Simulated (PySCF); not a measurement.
**CHN (SMILES [C-]#[NH+]): CCSDTQ/STO-6G**

What is the energy change on altering one bond length of CHN at CCSDTQ/STO-6G? Input form: a Python script.

The calculation is run with PySCF 2.14.0.

## (1) The molecule

CHN has 3 atoms, charge 0, and is taken as a singlet. SMILES: `[C-]#[NH+]`. The coordinates come from a PBE0-D4/def2-TZVP relaxation.

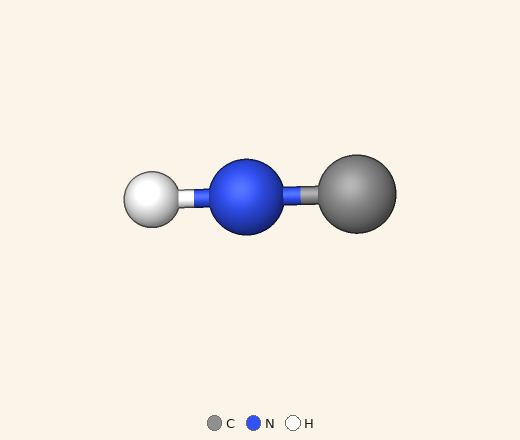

The structure, seen from a chosen angle (carbon grey, nitrogen blue, hydrogen white).

## (2) A single-point energy at CCSDTQ/STO-6G

The input, run.py:

```python
from pyscf import gto, cc

mol = gto.Mole()
mol.atom = '''
C       -0.623470       0.883520      -0.241540
N        0.031410      -0.044070       0.012200
H        0.592060      -0.839450       0.229340
'''
mol.verbose = 4
mol.basis = 'sto-6g'
mol.max_memory = 1860
mol.charge = 0
mol.build()

hf = mol.RHF()
hf.conv_tol = 1e-10
hf.kernel()
if not hf.converged:
    hf = hf.newton().run(hf.mo_coeff, hf.mo_occ)

mycc = cc.CCSDTQ(hf, frozen=2)
mycc.kernel()
etot = mycc.e_tot
print(f'total energy: {etot:.8f} hartree')
```

Command:

```
OMP_NUM_THREADS=1 python run.py
```

Standard output:

```text
PySCF version 2.14.0

[INPUT] num. atoms = 3
[INPUT] num. electrons = 14
[INPUT] charge = 0
[INPUT] spin (= nelec alpha-beta = 2S) = 0
[INPUT] symmetry False subgroup None
[INPUT] Mole.unit = angstrom
[INPUT] Symbol           X                Y                Z      unit          X                Y                Z       unit  Magmom
[INPUT]  1 C     -0.623470000000   0.883520000000  -0.241540000000 AA   -1.178187546883   1.669610825576  -0.456444448127 Bohr   0.0
[INPUT]  2 N      0.031410000000  -0.044070000000   0.012200000000 AA    0.059356297573  -0.083280230310   0.023054658720 Bohr   0.0
[INPUT]  3 H      0.592060000000  -0.839450000000   0.229340000000 AA    1.118831249310  -1.586330595266   0.433389789408 Bohr   0.0

nuclear repulsion = 24.2874145829517
number of shells = 7
number of NR pGTOs = 66
number of NR cGTOs = 11
basis = sto-6g
ecp = {}

******** <class 'pyscf.scf.hf.RHF'> ********
method = RHF
initial guess = minao
damping factor = 0
level_shift factor = 0
DIIS = <class 'pyscf.scf.diis.CDIIS'>
diis_start_cycle = 1
diis_space = 8
diis_damp = 0
SCF conv_tol = 1e-10
SCF conv_tol_grad = None
SCF max_cycles = 50
direct_scf = True
direct_scf_tol = 1e-13
Set gradient conv threshold to 1e-05
Initial guess from minao.
init E= -92.784479624753
  HOMO = -0.280000943747017  LUMO = 0.217443828009691  gap/eV = 13.53616
cycle= 1 E= -92.5353339437937  delta_E= 0.249  |g|= 0.122  |ddm|= 2.39
  HOMO = -0.396784666663075  LUMO = 0.365411646584925  gap/eV = 20.74042
cycle= 2 E= -92.5411981548362  delta_E= -0.00586  |g|= 0.0378  |ddm|= 0.285
  HOMO = -0.396962764803257  LUMO = 0.359852649892412  gap/eV = 20.59400
cycle= 3 E= -92.5417309122485  delta_E= -0.000533  |g|= 0.0247  |ddm|= 0.0824
  HOMO = -0.403673946680755  LUMO = 0.357914816598473  gap/eV = 20.72389
cycle= 4 E= -92.5418989943093  delta_E= -0.000168  |g|= 0.00285  |ddm|= 0.0389
  HOMO = -0.403165539273188  LUMO = 0.358691919795854  gap/eV = 20.73120
cycle= 5 E= -92.5419042691048  delta_E= -5.27e-06  |g|= 0.000649  |ddm|= 0.0105
  HOMO = -0.403261983108267  LUMO = 0.358698273817464  gap/eV = 20.73399
cycle= 6 E= -92.5419043970615  delta_E= -1.28e-07  |g|= 5.55e-05  |ddm|= 0.0014
  HOMO = -0.403281347702401  LUMO = 0.358681716403618  gap/eV = 20.73407
cycle= 7 E= -92.5419043978463  delta_E= -7.85e-10  |g|= 1.22e-06  |ddm|= 8.64e-05
  HOMO = -0.403282326468326  LUMO = 0.358680983295348  gap/eV = 20.73408
cycle= 8 E= -92.5419043978467  delta_E= -3.84e-13  |g|= 1.27e-07  |ddm|= 1.92e-06
  HOMO = -0.403282339020684  LUMO = 0.358680971074688  gap/eV = 20.73408
Extra cycle  E= -92.5419043978468  delta_E= -1.28e-13  |g|= 5.66e-08  |ddm|= 1.82e-07
converged SCF energy = -92.5419043978468

******** <class 'pyscf.cc.rccsdtq.RCCSDTQ'> ********
RCCSDTQ nocc = 5, nmo = 9
Allocating only the i<=j<=k<=l part of the T4 amplitude in memory
frozen orbitals 2
max_cycle = 50
conv_tol = 1e-07
conv_tol_normt = 1e-06
diis with the T4 amplitude
diis_space = 6
diis_start_cycle = 0
diis_start_energy_diff = 1e+09
einsum_backend: numpy
_make_eris_incore_RCCSDTQ
blksize  4

WARN: A large `blksize` is being used, which may cause large memory consumption
      for storing contraction intermediates. If memory is sufficient, consider using
      `pyscf.cc.rccsdtq_highm.RCCSDTQ` instead.

Approximate memory usage estimate
    T4 memory                 140 KB
    R4 memory                 140 KB
    Symmetrized T4 memory     140 KB
    ERIs memory              51.3 KB
    T1-ERIs memory           51.3 KB
    Intermediates memory      100 KB
Init t2, MP2 energy = -92.669102676335  E_corr(MP2) -0.127198278488
Init E_corr(RCCSDTQ) = -0.127198278488349
cycle =  1  E_corr(RCCSDTQ) = -0.128407331962  dE = -1.209053473326e-03  norm(d tamps) = 8.04405145e-02
cycle =  2  E_corr(RCCSDTQ) = -0.143967566280  dE = -1.556023431788e-02  norm(d tamps) = 4.23987952e-02
cycle =  3  E_corr(RCCSDTQ) = -0.141971603024  dE =  1.995963255347e-03  norm(d tamps) = 1.91792770e-02
cycle =  4  E_corr(RCCSDTQ) = -0.145157676495  dE = -3.186073470947e-03  norm(d tamps) = 8.37267414e-03
cycle =  5  E_corr(RCCSDTQ) = -0.145198346583  dE = -4.067008791550e-05  norm(d tamps) = 1.18766376e-03
cycle =  6  E_corr(RCCSDTQ) = -0.145204484697  dE = -6.138114308080e-06  norm(d tamps) = 3.85360796e-04
cycle =  7  E_corr(RCCSDTQ) = -0.145199991031  dE =  4.493666645733e-06  norm(d tamps) = 1.92472469e-04
cycle =  8  E_corr(RCCSDTQ) = -0.145199876431  dE =  1.145999694585e-07  norm(d tamps) = 7.66083611e-05
cycle =  9  E_corr(RCCSDTQ) = -0.145202013025  dE = -2.136593916763e-06  norm(d tamps) = 3.02363414e-05
cycle = 10  E_corr(RCCSDTQ) = -0.145200797575  dE =  1.215449254383e-06  norm(d tamps) = 1.09101919e-05
cycle = 11  E_corr(RCCSDTQ) = -0.145201129714  dE = -3.321382590626e-07  norm(d tamps) = 3.42397747e-06
cycle = 12  E_corr(RCCSDTQ) = -0.145200963555  dE =  1.661585778412e-07  norm(d tamps) = 1.33120314e-06
cycle = 13  E_corr(RCCSDTQ) = -0.145200983860  dE = -2.030465034997e-08  norm(d tamps) = 5.47004901e-07
RCCSDTQ converged
E(RCCSDTQ) = -92.68710538170653   E_corr = -0.1452009838597563
E_corr(same-spin) = -0.0234282530522578
E_corr(oppo-spin) = -0.121772730807499
total energy: -92.68710538 hartree
```

It took 1.6 s on 1 thread of AMD EPYC 9R45 (Zen 5), shared host; peak memory 0.12 GiB.

## (3) The distorted shape at the same level

The input, job.py:

```python
from pyscf import gto, scf, cc

mol = gto.M(
    atom=[
    ('C', (-1.632618, 2.315173, -0.632384)),
    ('N', (-0.977738, 1.387583, -0.378644)),
    ('H', (0.592060, -0.839450, 0.229340)),
],
    charge=0,
    max_memory=1860,
    spin=0,
    verbose=3,
    basis='sto-6g',
)

hf = scf.RHF(mol)
hf.conv_tol = 1e-10
hf.kernel()
if not hf.converged:
    hf = hf.newton().run(hf.mo_coeff, hf.mo_occ)

mycc = cc.CCSDTQ(hf, frozen=2)
mycc.kernel()
e_final = mycc.e_tot
print(f'total energy: {e_final:.8f} hartree')
```

Command:

```
OMP_NUM_THREADS=1 python job.py
```

Standard output:

```text
converged SCF energy = -92.1486572087601
_make_eris_incore_RCCSDTQ

WARN: A large `blksize` is being used, which may cause large memory consumption
      for storing contraction intermediates. If memory is sufficient, consider using
      `pyscf.cc.rccsdtq_highm.RCCSDTQ` instead.

RCCSDTQ converged
E(RCCSDTQ) = -92.53773614922156   E_corr = -0.3890789404614398
E_corr(same-spin) = -0.0336408540080966
E_corr(oppo-spin) = -0.355438086453343
total energy: -92.53773615 hartree
```

Wall time 2.5 s (1 thread of AMD EPYC 9R45 (Zen 5), shared host); peak memory 0.11 GiB.

## (4) What came out

Level: CCSDTQ/STO-6G, 2 core orbitals frozen.

| quantity | value |
| --- | --- |
| first shape: total energy | -92.68711 Eh |
| first shape: dipole moment (Hartree–Fock density) | 2.42 D |
| first shape: HOMO energy (Hartree–Fock orbitals) | -10.97 eV |
| first shape: LUMO energy (Hartree–Fock orbitals) | 9.76 eV |
| first shape: HOMO–LUMO gap (Hartree–Fock orbitals) | 20.73 eV |
| first shape: correlation energy (2 core orbitals frozen) | -145.2 mEh |
| first shape: T1 diagnostic | 0.016 |
| distorted shape: total energy | -92.53774 Eh |
| distorted shape: dipole moment (Hartree–Fock density) | 4.63 D |
| distorted shape: HOMO energy (Hartree–Fock orbitals) | -7.24 eV |
| distorted shape: LUMO energy (Hartree–Fock orbitals) | -2.10 eV |
| distorted shape: HOMO–LUMO gap (Hartree–Fock orbitals) | 5.14 eV |
| distorted shape: correlation energy (2 core orbitals frozen) | -389.1 mEh |
| distorted shape: T1 diagnostic | 0.126 |
| energy change with the N2–H3 bond stretched from 0.997 to 2.792 Å | 4.065 eV |

With the N2–H3 bond stretched from 0.997 to 2.792 Å the energy rises by 4.06 eV (94 kcal/mol). The first shape isn't relaxed at this level, so the change isn't measured from a minimum. The minimal basis adds a large error of its own. The T1 diagnostic (distorted shape) of 0.126 is above the customary mark for such species, so a single reference may not serve. Mulliken charges (distorted shape) of the mean-field density run from -0.33 on N2 to +0.30 on H3; they depend strongly on the basis.
